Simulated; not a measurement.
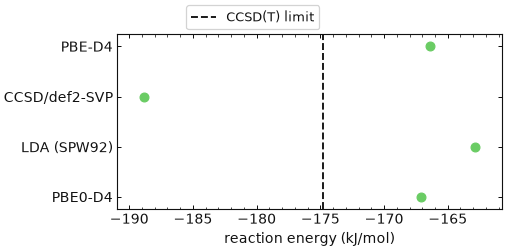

Electronic reaction energy of CH₄AlClS ([CH3][Al]([SH])[Cl]) + HF (F) → AlHSClF ([F][Al]([SH])[Cl]) + CH₄ (C) (SMILES in brackets) at several levels (functionals in def2-TZVPP unless a basis is named), isolated molecules at PBE0-D4 triple-zeta geometries, minima by their frequencies, no zero-point or thermal terms. The line is frozen-core CCSD(T) at the basis limit (MP2 extrapolated from triple and quadruple zeta, plus CCSD(T) less MP2 in a smaller set). The distance of CCSD/def2-SVP to the limit includes basis error.

> What do zero-point energy and temperature add?

Zero-point change 6.0 kJ/mol; at 298.15 K and 1 bar the CCSD(T) limit plus thermal terms gives an enthalpy of reaction of −171.0 and a free energy of −166.3 kJ/mol (harmonic PBE0-D4 modes, ideal gas).

> What range do the values span, the line included?

From −188.9 kJ/mol (CCSD/def2-SVP) to −162.8 kJ/mol (LDA (SPW92)).
